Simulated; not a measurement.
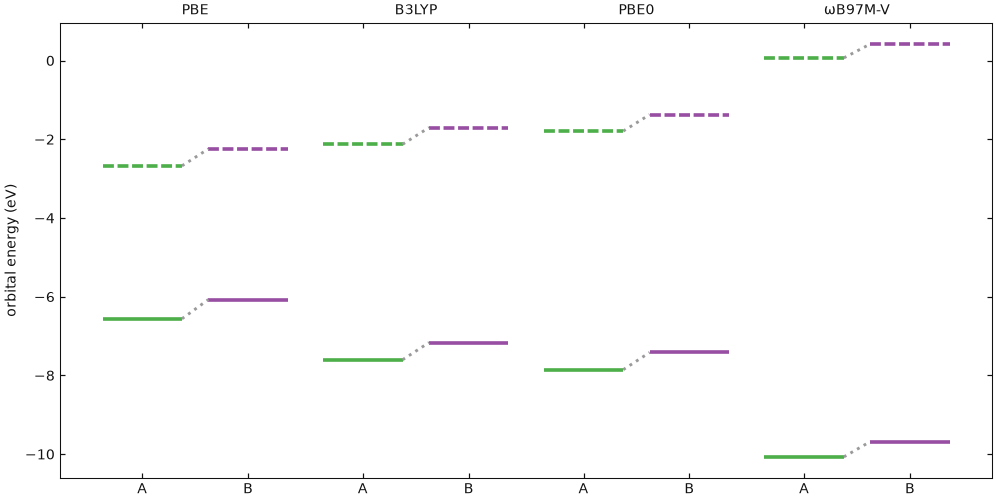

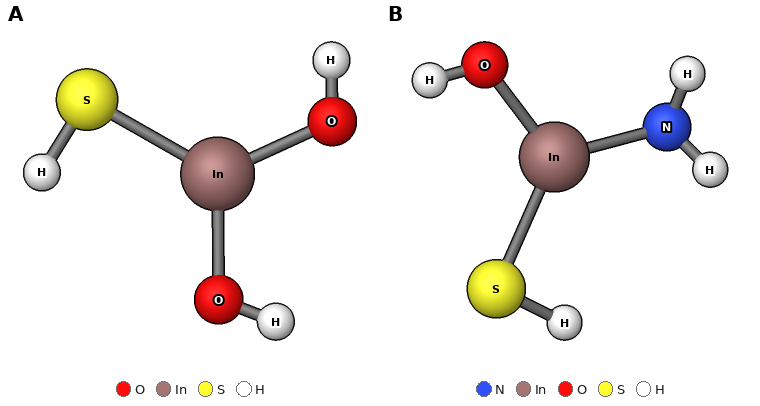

One change: A, InH₃SO₂ (SMILES [OH][In]([OH])[SH]), becomes B, InNH₄SO (SMILES [NH2][In]([OH])[SH]). OH on In is replaced by NH₂. HOMO (solid) and LUMO (dashed) computed in def2-TZVPP at PBE0-D4/def2-TZVP geometries, both minima by their frequencies, gas phase. Empty levels above zero depend strongly on the basis.

### What does the change do to HOMO and LUMO?

PBE: the HOMO rises by 0.49 eV, the LUMO rises by 0.43 eV, and the separation goes from 3.89 to 3.83 eV. B3LYP: the HOMO rises by 0.44 eV, the LUMO rises by 0.43 eV, and the separation goes from 5.47 to 5.46 eV. PBE0: the HOMO rises by 0.44 eV, the LUMO rises by 0.42 eV, and the separation goes from 6.06 to 6.04 eV. ωB97M-V: the HOMO rises by 0.39 eV, the LUMO rises by 0.35 eV, and the separation goes from 10.14 to 10.10 eV.

### Do the functionals agree on the effect?

They agree on the direction for both levels; the HOMO shift lies between 0.39 and 0.49 eV and the LUMO shift between 0.35 and 0.43 eV, while the separations themselves differ by up to 6.3 eV between functionals.

Note: core potentials past krypton; spin-orbit coupling is left out, and with In it can shift these values.
